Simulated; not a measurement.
# Molecular dynamics of SiCl$_{4}$F (part 1 of 3)

The run: molecular dynamics of SiCl$_{4}$F, multiplicity 2. Method and program: UKS B3LYP-D4/def2-SVP.

It belongs to a series of runs on one base structure; here: dynamics from the highest image of the converged band. Figures and captions count atoms from 1; the log counts them from 0 in places.

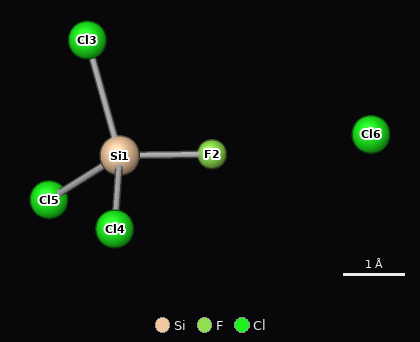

The structure as given in the input (ball-and-stick view, seen at a tilt; atoms are numbered from 1 in the order of the input).

## The input
```yaml
crystal:
  periodic: [false, false, false]
  atoms:
    - { symbol: Si, position_ang: [-0.019265, 0.0, -0.12608] }
    - { symbol: F, position_ang: [-0.083602, 0.0, 1.483834] }
    - { symbol: Cl, position_ang: [1.939559, 0.0, -0.68236] }
    - { symbol: Cl, position_ang: [-0.965403, 1.675979, -0.791359] }
    - { symbol: Cl, position_ang: [-0.965403, -1.675979, -0.791358] }
    - { symbol: Cl, position_ang: [0.096317, 0.0, 4.259422] }
magnetization:
  spin_polarized: true
  initial_magnetization: 1
basis:
  gaussian: { orbitals: def2-SVP }
hamiltonian:
  xc: b3lyp
  dispersion: d4
md:
  timestep: 0.5
  n_steps: 200
  ensemble: nve
  temperature: 300.0
  initial_velocities: maxwell_boltzmann
  seed: 7438
```

Machine: 4 threads of Arm Neoverse N1, 24 GiB of memory available, shared host.

Run as:
```bash
dft run input.yaml --threads 4 --pin off --max-ram 5120MiB --backend cpu --events-out ev --progress --plain --runs-dir out
```

## The program's output
```
Engine: dft, aarch64-unknown-linux-gnu
Functional definition: B3LYP
  parameter a0 = 0.2
  parameter ax = 0.72
  parameter ac = 0.81
  exchange = (1 - a0 - ax)*slater_x + ax*b88_x + a0*exact_x
  correlation = (1 - ac)*vwn_rpa_c + ac*lyp_c
995 factors; integrals over basis functions are off by at most 4.6e-4 eV
mean field evaluation 1: about -60668.6928 eV, gradient 2.3e1 eV
mean field evaluation 2: about -60665.8581 eV, gradient 3.9e1 eV
mean field evaluation 4: about -60670.6143 eV, gradient 1.0e0 eV
mean field evaluation 8: about -60670.6280 eV, gradient 1.2e-2 eV
mean field evaluation 16: about -60670.6280 eV, gradient 8.3e-4 eV
mean field evaluation 32: about -60670.6280 eV, gradient 2.5e-7 eV
mean field -60670.62803009 eV, -2229.6044560773 hartree, gradient 5.0e-7 eV, S^2 0.751755; 4 other end points of the search recorded, 0 dependent functions left out
the calculation of the forces begins
reference -60670.62829833 eV, -2229.6044659346 hartree; 46, 45 occupied and 58, 59 virtual orbitals, 995 factors
md step     0: t =     0.00 fs  T =   300.0 K  F+E_penalty+E_count = -60671.02821024 eV  E_kin = 0.155112 eV  conserved = -60670.87309824 eV  (143 SCF iters)
these checks for a lower state are left out or cut short: starts, cluster_reference, orbital_swaps, neighbouring_geometries, increment
995 factors; integrals over basis functions are off by at most 4.6e-4 eV
mean field -60670.62765849 eV, -2229.6044424210 hartree, gradient 2.0e-7 eV, S^2 0.751755; 0 other end points of the search recorded, 0 dependent functions left out
the calculation of the forces begins
reference -60670.62792668 eV, -2229.6044522768 hartree; 46, 45 occupied and 58, 59 virtual orbitals, 995 factors
md step     1: t =     0.50 fs  T =   299.5 K  F+E_penalty+E_count = -60671.02794133 eV  E_kin = 0.154843 eV  conserved = -60670.87309807 eV  (89 SCF iters)
[... from here on the SCF iterations and repeated set-up lines of each step are left out, up to the last step ...]
md step     2: t =     1.00 fs  T =   298.0 K  F+E_penalty+E_count = -60671.02717708 eV  E_kin = 0.154080 eV  conserved = -60670.87309736 eV  (89 SCF iters)
md step     3: t =     1.50 fs  T =   295.6 K  F+E_penalty+E_count = -60671.02592964 eV  E_kin = 0.152834 eV  conserved = -60670.87309609 eV  (89 SCF iters)
md step     4: t =     2.00 fs  T =   292.3 K  F+E_penalty+E_count = -60671.02421992 eV  E_kin = 0.151126 eV  conserved = -60670.87309431 eV  (93 SCF iters)
md step     5: t =     2.50 fs  T =   288.2 K  F+E_penalty+E_count = -60671.02207711 eV  E_kin = 0.148985 eV  conserved = -60670.87309203 eV  (93 SCF iters)
md step     6: t =     3.00 fs  T =   283.2 K  F+E_penalty+E_count = -60671.01953818 eV  E_kin = 0.146449 eV  conserved = -60670.87308930 eV  (90 SCF iters)
md step     7: t =     3.50 fs  T =   277.7 K  F+E_penalty+E_count = -60671.01664711 eV  E_kin = 0.143561 eV  conserved = -60670.87308619 eV  (92 SCF iters)
md step     8: t =     4.00 fs  T =   271.5 K  F+E_penalty+E_count = -60671.01345398 eV  E_kin = 0.140371 eV  conserved = -60670.87308277 eV  (93 SCF iters)
md step     9: t =     4.50 fs  T =   264.8 K  F+E_penalty+E_count = -60671.01001384 eV  E_kin = 0.136935 eV  conserved = -60670.87307910 eV  (90 SCF iters)
md step    10: t =     5.00 fs  T =   257.8 K  F+E_penalty+E_count = -60671.00638545 eV  E_kin = 0.133310 eV  conserved = -60670.87307528 eV  (95 SCF iters)
md step    11: t =     5.50 fs  T =   250.6 K  F+E_penalty+E_count = -60671.00263001 eV  E_kin = 0.129559 eV  conserved = -60670.87307143 eV  (89 SCF iters)
md step    12: t =     6.00 fs  T =   243.2 K  F+E_penalty+E_count = -60670.99880961 eV  E_kin = 0.125742 eV  conserved = -60670.87306760 eV  (93 SCF iters)
md step    13: t =     6.50 fs  T =   235.8 K  F+E_penalty+E_count = -60670.99498592 eV  E_kin = 0.121922 eV  conserved = -60670.87306386 eV  (93 SCF iters)
md step    14: t =     7.00 fs  T =   228.5 K  F+E_penalty+E_count = -60670.99121875 eV  E_kin = 0.118158 eV  conserved = -60670.87306032 eV  (98 SCF iters)
md step    15: t =     7.50 fs  T =   221.5 K  F+E_penalty+E_count = -60670.98756470 eV  E_kin = 0.114508 eV  conserved = -60670.87305705 eV  (93 SCF iters)
md step    16: t =     8.00 fs  T =   214.7 K  F+E_penalty+E_count = -60670.98407593 eV  E_kin = 0.111022 eV  conserved = -60670.87305413 eV  (90 SCF iters)
md step    17: t =     8.50 fs  T =   208.4 K  F+E_penalty+E_count = -60670.98079908 eV  E_kin = 0.107747 eV  conserved = -60670.87305161 eV  (101 SCF iters)
md step    18: t =     9.00 fs  T =   202.5 K  F+E_penalty+E_count = -60670.97777443 eV  E_kin = 0.104725 eV  conserved = -60670.87304954 eV  (100 SCF iters)
md step    19: t =     9.50 fs  T =   197.3 K  F+E_penalty+E_count = -60670.97503517 eV  E_kin = 0.101987 eV  conserved = -60670.87304793 eV  (94 SCF iters)
md step    20: t =    10.00 fs  T =   192.6 K  F+E_penalty+E_count = -60670.97260703 eV  E_kin = 0.099560 eV  conserved = -60670.87304680 eV  (88 SCF iters)
md step    21: t =    10.50 fs  T =   188.5 K  F+E_penalty+E_count = -60670.97050799 eV  E_kin = 0.097462 eV  conserved = -60670.87304615 eV  (54 SCF iters)
md step    22: t =    11.00 fs  T =   185.1 K  F+E_penalty+E_count = -60670.96874841 eV  E_kin = 0.095702 eV  conserved = -60670.87304597 eV  (56 SCF iters)
md step    23: t =    11.50 fs  T =   182.4 K  F+E_penalty+E_count = -60670.96733117 eV  E_kin = 0.094285 eV  conserved = -60670.87304623 eV  (101 SCF iters)
md step    24: t =    12.00 fs  T =   180.3 K  F+E_penalty+E_count = -60670.96625217 eV  E_kin = 0.093205 eV  conserved = -60670.87304689 eV  (92 SCF iters)
md step    25: t =    12.50 fs  T =   178.8 K  F+E_penalty+E_count = -60670.96550093 eV  E_kin = 0.092453 eV  conserved = -60670.87304791 eV  (113 SCF iters)
md step    26: t =    13.00 fs  T =   178.0 K  F+E_penalty+E_count = -60670.96506127 eV  E_kin = 0.092012 eV  conserved = -60670.87304922 eV  (106 SCF iters)
md step    27: t =    13.50 fs  T =   177.7 K  F+E_penalty+E_count = -60670.96491221 eV  E_kin = 0.091861 eV  conserved = -60670.87305077 eV  (108 SCF iters)
md step    28: t =    14.00 fs  T =   177.9 K  F+E_penalty+E_count = -60670.96502879 eV  E_kin = 0.091976 eV  conserved = -60670.87305252 eV  (103 SCF iters)
md step    29: t =    14.50 fs  T =   178.6 K  F+E_penalty+E_count = -60670.96538300 eV  E_kin = 0.092329 eV  conserved = -60670.87305441 eV  (108 SCF iters)
md step    30: t =    15.00 fs  T =   179.7 K  F+E_penalty+E_count = -60670.96594465 eV  E_kin = 0.092888 eV  conserved = -60670.87305637 eV  (118 SCF iters)
md step    31: t =    15.50 fs  T =   181.1 K  F+E_penalty+E_count = -60670.96668221 eV  E_kin = 0.093624 eV  conserved = -60670.87305836 eV  (104 SCF iters)
md step    32: t =    16.00 fs  T =   182.8 K  F+E_penalty+E_count = -60670.96756362 eV  E_kin = 0.094503 eV  conserved = -60670.87306035 eV  (91 SCF iters)
md step    33: t =    16.50 fs  T =   184.7 K  F+E_penalty+E_count = -60670.96855692 eV  E_kin = 0.095495 eV  conserved = -60670.87306230 eV  (109 SCF iters)
md step    34: t =    17.00 fs  T =   186.8 K  F+E_penalty+E_count = -60670.96963092 eV  E_kin = 0.096567 eV  conserved = -60670.87306417 eV  (90 SCF iters)
md step    35: t =    17.50 fs  T =   188.9 K  F+E_penalty+E_count = -60670.97075565 eV  E_kin = 0.097690 eV  conserved = -60670.87306594 eV  (91 SCF iters)
md step    36: t =    18.00 fs  T =   191.2 K  F+E_penalty+E_count = -60670.97190279 eV  E_kin = 0.098835 eV  conserved = -60670.87306758 eV  (94 SCF iters)
md step    37: t =    18.50 fs  T =   193.4 K  F+E_penalty+E_count = -60670.97304577 eV  E_kin = 0.099977 eV  conserved = -60670.87306889 eV  (91 SCF iters)
md step    38: t =    19.00 fs  T =   195.5 K  F+E_penalty+E_count = -60670.97416087 eV  E_kin = 0.101091 eV  conserved = -60670.87307030 eV  (91 SCF iters)
md step    39: t =    19.50 fs  T =   197.6 K  F+E_penalty+E_count = -60670.97522594 eV  E_kin = 0.102154 eV  conserved = -60670.87307152 eV  (90 SCF iters)
md step    40: t =    20.00 fs  T =   199.5 K  F+E_penalty+E_count = -60670.97622159 eV  E_kin = 0.103149 eV  conserved = -60670.87307259 eV  (97 SCF iters)
md step    41: t =    20.50 fs  T =   201.3 K  F+E_penalty+E_count = -60670.97713085 eV  E_kin = 0.104057 eV  conserved = -60670.87307352 eV  (95 SCF iters)
md step    42: t =    21.00 fs  T =   202.8 K  F+E_penalty+E_count = -60670.97793916 eV  E_kin = 0.104865 eV  conserved = -60670.87307429 eV  (91 SCF iters)
md step    43: t =    21.50 fs  T =   204.2 K  F+E_penalty+E_count = -60670.97863438 eV  E_kin = 0.105559 eV  conserved = -60670.87307493 eV  (91 SCF iters)
md step    44: t =    22.00 fs  T =   205.3 K  F+E_penalty+E_count = -60670.97920639 eV  E_kin = 0.106131 eV  conserved = -60670.87307514 eV  (116 SCF iters)
md step    45: t =    22.50 fs  T =   206.1 K  F+E_penalty+E_count = -60670.97964817 eV  E_kin = 0.106573 eV  conserved = -60670.87307550 eV  (93 SCF iters)
md step    46: t =    23.00 fs  T =   206.7 K  F+E_penalty+E_count = -60670.97995399 eV  E_kin = 0.106878 eV  conserved = -60670.87307574 eV  (90 SCF iters)
md step    47: t =    23.50 fs  T =   207.0 K  F+E_penalty+E_count = -60670.98012039 eV  E_kin = 0.107045 eV  conserved = -60670.87307585 eV  (90 SCF iters)
md step    48: t =    24.00 fs  T =   207.1 K  F+E_penalty+E_count = -60670.98014534 eV  E_kin = 0.107070 eV  conserved = -60670.87307535 eV  (91 SCF iters)
md step    49: t =    24.50 fs  T =   206.9 K  F+E_penalty+E_count = -60670.98003011 eV  E_kin = 0.106955 eV  conserved = -60670.87307524 eV  (90 SCF iters)
md step    50: t =    25.00 fs  T =   206.4 K  F+E_penalty+E_count = -60670.97977604 eV  E_kin = 0.106701 eV  conserved = -60670.87307504 eV  (91 SCF iters)
md step    51: t =    25.50 fs  T =   205.6 K  F+E_penalty+E_count = -60670.97938648 eV  E_kin = 0.106312 eV  conserved = -60670.87307475 eV  (95 SCF iters)
md step    52: t =    26.00 fs  T =   204.6 K  F+E_penalty+E_count = -60670.97886610 eV  E_kin = 0.105792 eV  conserved = -60670.87307441 eV  (91 SCF iters)
md step    53: t =    26.50 fs  T =   203.4 K  F+E_penalty+E_count = -60670.97822067 eV  E_kin = 0.105147 eV  conserved = -60670.87307398 eV  (91 SCF iters)
md step    54: t =    27.00 fs  T =   201.9 K  F+E_penalty+E_count = -60670.97745695 eV  E_kin = 0.104383 eV  conserved = -60670.87307350 eV  (96 SCF iters)
md step    55: t =    27.50 fs  T =   200.2 K  F+E_penalty+E_count = -60670.97658244 eV  E_kin = 0.103509 eV  conserved = -60670.87307297 eV  (92 SCF iters)
md step    56: t =    28.00 fs  T =   198.3 K  F+E_penalty+E_count = -60670.97560518 eV  E_kin = 0.102533 eV  conserved = -60670.87307243 eV  (100 SCF iters)
md step    57: t =    28.50 fs  T =   196.2 K  F+E_penalty+E_count = -60670.97453353 eV  E_kin = 0.101462 eV  conserved = -60670.87307187 eV  (92 SCF iters)
md step    58: t =    29.00 fs  T =   194.0 K  F+E_penalty+E_count = -60670.97337598 eV  E_kin = 0.100305 eV  conserved = -60670.87307131 eV  (91 SCF iters)
md step    59: t =    29.50 fs  T =   191.6 K  F+E_penalty+E_count = -60670.97214093 eV  E_kin = 0.099070 eV  conserved = -60670.87307076 eV  (112 SCF iters)
md step    60: t =    30.00 fs  T =   189.1 K  F+E_penalty+E_count = -60670.97083649 eV  E_kin = 0.097766 eV  conserved = -60670.87307024 eV  (111 SCF iters)
md step    61: t =    30.50 fs  T =   186.4 K  F+E_penalty+E_count = -60670.96947035 eV  E_kin = 0.096401 eV  conserved = -60670.87306976 eV  (108 SCF iters)
md step    62: t =    31.00 fs  T =   183.7 K  F+E_penalty+E_count = -60670.96804960 eV  E_kin = 0.094980 eV  conserved = -60670.87306932 eV  (56 SCF iters)
md step    63: t =    31.50 fs  T =   180.9 K  F+E_penalty+E_count = -60670.96658117 eV  E_kin = 0.093512 eV  conserved = -60670.87306943 eV  (108 SCF iters)
md step    64: t =    32.00 fs  T =   177.9 K  F+E_penalty+E_count = -60670.96506976 eV  E_kin = 0.092001 eV  conserved = -60670.87306908 eV  (54 SCF iters)
md step    65: t =    32.50 fs  T =   174.9 K  F+E_penalty+E_count = -60670.96352087 eV  E_kin = 0.090452 eV  conserved = -60670.87306878 eV  (90 SCF iters)
md step    66: t =    33.00 fs  T =   171.9 K  F+E_penalty+E_count = -60670.96193883 eV  E_kin = 0.088870 eV  conserved = -60670.87306852 eV  (93 SCF iters)
md step    67: t =    33.50 fs  T =   168.8 K  F+E_penalty+E_count = -60670.96032787 eV  E_kin = 0.087259 eV  conserved = -60670.87306864 eV  (91 SCF iters)
md step    68: t =    34.00 fs  T =   165.6 K  F+E_penalty+E_count = -60670.95869077 eV  E_kin = 0.085622 eV  conserved = -60670.87306841 eV  (55 SCF iters)
md step    69: t =    34.50 fs  T =   162.4 K  F+E_penalty+E_count = -60670.95703131 eV  E_kin = 0.083963 eV  conserved = -60670.87306818 eV  (93 SCF iters)
md step    70: t =    35.00 fs  T =   159.1 K  F+E_penalty+E_count = -60670.95535315 eV  E_kin = 0.082285 eV  conserved = -60670.87306792 eV  (94 SCF iters)
md step    71: t =    35.50 fs  T =   155.9 K  F+E_penalty+E_count = -60670.95366047 eV  E_kin = 0.080593 eV  conserved = -60670.87306761 eV  (93 SCF iters)
md step    72: t =    36.00 fs  T =   152.6 K  F+E_penalty+E_count = -60670.95195832 eV  E_kin = 0.078891 eV  conserved = -60670.87306723 eV  (91 SCF iters)
md step    73: t =    36.50 fs  T =   149.3 K  F+E_penalty+E_count = -60670.95025298 eV  E_kin = 0.077186 eV  conserved = -60670.87306675 eV  (90 SCF iters)
md step    74: t =    37.00 fs  T =   146.0 K  F+E_penalty+E_count = -60670.94855224 eV  E_kin = 0.075486 eV  conserved = -60670.87306613 eV  (93 SCF iters)
md step    75: t =    37.50 fs  T =   142.7 K  F+E_penalty+E_count = -60670.94686582 eV  E_kin = 0.073800 eV  conserved = -60670.87306542 eV  (91 SCF iters)
md step    76: t =    38.00 fs  T =   139.5 K  F+E_penalty+E_count = -60670.94520535 eV  E_kin = 0.072141 eV  conserved = -60670.87306458 eV  (91 SCF iters)
md step    77: t =    38.50 fs  T =   136.4 K  F+E_penalty+E_count = -60670.94358459 eV  E_kin = 0.070521 eV  conserved = -60670.87306360 eV  (91 SCF iters)
md step    78: t =    39.00 fs  T =   133.4 K  F+E_penalty+E_count = -60670.94201949 eV  E_kin = 0.068957 eV  conserved = -60670.87306250 eV  (93 SCF iters)
md step    79: t =    39.50 fs  T =   130.5 K  F+E_penalty+E_count = -60670.94052797 eV  E_kin = 0.067467 eV  conserved = -60670.87306129 eV  (109 SCF iters)
md step    80: t =    40.00 fs  T =   127.8 K  F+E_penalty+E_count = -60670.93912968 eV  E_kin = 0.066070 eV  conserved = -60670.87305999 eV  (92 SCF iters)
md step    81: t =    40.50 fs  T =   125.3 K  F+E_penalty+E_count = -60670.93784560 eV  E_kin = 0.064787 eV  conserved = -60670.87305863 eV  (93 SCF iters)
md step    82: t =    41.00 fs  T =   123.1 K  F+E_penalty+E_count = -60670.93669749 eV  E_kin = 0.063640 eV  conserved = -60670.87305727 eV  (93 SCF iters)
md step    83: t =    41.50 fs  T =   121.2 K  F+E_penalty+E_count = -60670.93570721 eV  E_kin = 0.062651 eV  conserved = -60670.87305594 eV  (92 SCF iters)
md step    84: t =    42.00 fs  T =   119.6 K  F+E_penalty+E_count = -60670.93489593 eV  E_kin = 0.061841 eV  conserved = -60670.87305470 eV  (92 SCF iters)
md step    85: t =    42.50 fs  T =   118.4 K  F+E_penalty+E_count = -60670.93428329 eV  E_kin = 0.061230 eV  conserved = -60670.87305361 eV  (93 SCF iters)
md step    86: t =    43.00 fs  T =   117.7 K  F+E_penalty+E_count = -60670.93388650 eV  E_kin = 0.060834 eV  conserved = -60670.87305273 eV  (92 SCF iters)
md step    87: t =    43.50 fs  T =   117.3 K  F+E_penalty+E_count = -60670.93371949 eV  E_kin = 0.060667 eV  conserved = -60670.87305212 eV  (91 SCF iters)
md step    88: t =    44.00 fs  T =   117.5 K  F+E_penalty+E_count = -60670.93379194 eV  E_kin = 0.060740 eV  conserved = -60670.87305180 eV  (93 SCF iters)
md step    89: t =    44.50 fs  T =   118.1 K  F+E_penalty+E_count = -60670.93410869 eV  E_kin = 0.061057 eV  conserved = -60670.87305182 eV  (93 SCF iters)
md step    90: t =    45.00 fs  T =   119.2 K  F+E_penalty+E_count = -60670.93466904 eV  E_kin = 0.061617 eV  conserved = -60670.87305221 eV  (91 SCF iters)
md step    91: t =    45.50 fs  T =   120.7 K  F+E_penalty+E_count = -60670.93546631 eV  E_kin = 0.062413 eV  conserved = -60670.87305299 eV  (92 SCF iters)
md step    92: t =    46.00 fs  T =   122.7 K  F+E_penalty+E_count = -60670.93648761 eV  E_kin = 0.063433 eV  conserved = -60670.87305417 eV  (92 SCF iters)
md step    93: t =    46.50 fs  T =   125.1 K  F+E_penalty+E_count = -60670.93771386 eV  E_kin = 0.064658 eV  conserved = -60670.87305571 eV  (94 SCF iters)
md step    94: t =    47.00 fs  T =   127.8 K  F+E_penalty+E_count = -60670.93911996 eV  E_kin = 0.066062 eV  conserved = -60670.87305761 eV  (92 SCF iters)
md step    95: t =    47.50 fs  T =   130.8 K  F+E_penalty+E_count = -60670.94067532 eV  E_kin = 0.067616 eV  conserved = -60670.87305981 eV  (92 SCF iters)
md step    96: t =    48.00 fs  T =   134.0 K  F+E_penalty+E_count = -60670.94234450 eV  E_kin = 0.069282 eV  conserved = -60670.87306225 eV  (94 SCF iters)
md step    97: t =    48.50 fs  T =   137.4 K  F+E_penalty+E_count = -60670.94408810 eV  E_kin = 0.071023 eV  conserved = -60670.87306488 eV  (94 SCF iters)
md step    98: t =    49.00 fs  T =   140.8 K  F+E_penalty+E_count = -60670.94586382 eV  E_kin = 0.072796 eV  conserved = -60670.87306762 eV  (91 SCF iters)
md step    99: t =    49.50 fs  T =   144.2 K  F+E_penalty+E_count = -60670.94762767 eV  E_kin = 0.074557 eV  conserved = -60670.87307042 eV  (93 SCF iters)
md step   100: t =    50.00 fs  T =   147.5 K  F+E_penalty+E_count = -60670.94933506 eV  E_kin = 0.076262 eV  conserved = -60670.87307313 eV  (91 SCF iters)
md step   101: t =    50.50 fs  T =   150.6 K  F+E_penalty+E_count = -60670.95094229 eV  E_kin = 0.077867 eV  conserved = -60670.87307572 eV  (91 SCF iters)
md step   102: t =    51.00 fs  T =   153.4 K  F+E_penalty+E_count = -60670.95240771 eV  E_kin = 0.079330 eV  conserved = -60670.87307810 eV  (92 SCF iters)
md step   103: t =    51.50 fs  T =   155.9 K  F+E_penalty+E_count = -60670.95369285 eV  E_kin = 0.080613 eV  conserved = -60670.87308021 eV  (109 SCF iters)
md step   104: t =    52.00 fs  T =   158.0 K  F+E_penalty+E_count = -60670.95476363 eV  E_kin = 0.081682 eV  conserved = -60670.87308198 eV  (91 SCF iters)
md step   105: t =    52.50 fs  T =   159.6 K  F+E_penalty+E_count = -60670.95559119 eV  E_kin = 0.082508 eV  conserved = -60670.87308338 eV  (92 SCF iters)
md step   106: t =    53.00 fs  T =   160.7 K  F+E_penalty+E_count = -60670.95615273 eV  E_kin = 0.083068 eV  conserved = -60670.87308436 eV  (92 SCF iters)
md step   107: t =    53.50 fs  T =   161.2 K  F+E_penalty+E_count = -60670.95643216 eV  E_kin = 0.083347 eV  conserved = -60670.87308494 eV  (92 SCF iters)
```

Run time: the B3LYP-D4/def2-SVP dynamics run behind this (6 atoms in its input) took 34 min (wall time) on 4 threads of Arm Neoverse N1. The machine was shared, so the time is rough. The program was a development build.
